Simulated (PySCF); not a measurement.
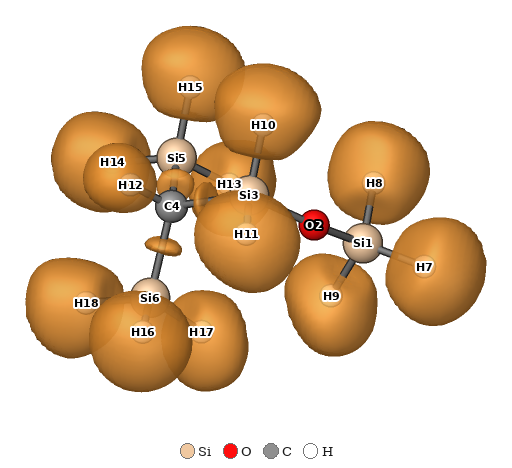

The picture shows: CH12OSi4 (SMILES [SiH3]O[SiH2]C([SiH3])[SiH3]). Isosurface of the electron localisation function at 0.9 (orange), seen at a tilt. Only the valence region is drawn (cores and ρ < 0.01 e/Å³ removed).

Geometry: GFN2-xTB.

The calculation used PySCF, PBE0/pcSseg-1, SCF density, gas phase, non-relativistic.

```yaml
atoms:
  - { symbol: Si, position_ang: [2.6026, 0.3532, -0.5761] }
  - { symbol: O, position_ang: [1.7381, -0.2316, 0.6579] }
  - { symbol: Si, position_ang: [0.4772, -0.4062, 1.6595] }
  - { symbol: C, position_ang: [-1.1574, -0.1824, 0.7221] }
  - { symbol: Si, position_ang: [-1.3389, 1.5669, 0.0007] }
  - { symbol: Si, position_ang: [-1.4257, -1.5371, -0.5851] }
  - { symbol: H, position_ang: [3.9365, -0.2100, -0.3792] }
  - { symbol: H, position_ang: [2.6020, 1.8138, -0.4938] }
  - { symbol: H, position_ang: [1.9888, -0.1049, -1.8228] }
  - { symbol: H, position_ang: [0.6376, 0.6046, 2.7085] }
  - { symbol: H, position_ang: [0.6390, -1.7595, 2.1922] }
  - { symbol: H, position_ang: [-1.9509, -0.3019, 1.4654] }
  - { symbol: H, position_ang: [-0.3453, 1.8152, -1.0469] }
  - { symbol: H, position_ang: [-2.6810, 1.7196, -0.5749] }
  - { symbol: H, position_ang: [-1.1853, 2.5731, 1.0596] }
  - { symbol: H, position_ang: [-1.3586, -2.8639, 0.0397] }
  - { symbol: H, position_ang: [-0.4272, -1.4562, -1.6528] }
  - { symbol: H, position_ang: [-2.7602, -1.3865, -1.1801] }
```

### Describe the localisation domains.

The surface consists of three regions between bonded C–Si atoms (shared pairs) and twelve regions around hydrogen nuclei. Profiles from the grid: Si–O (1.62 Å): the ELF peaks at about 0.85 between the atoms: a short, strongly polar bond. C–Si (1.90 Å): the ELF peaks at about 0.95 between the atoms: a covalent bond.

Run time: a run of the PBE0/pcSseg-1 NMR shielding calculation behind this (18 atoms in its input) took 57 s of wall time on one thread of Intel Xeon Platinum 8259CL, with a peak memory of 0.78 GiB. The host was shared with other jobs, which can slow a run.
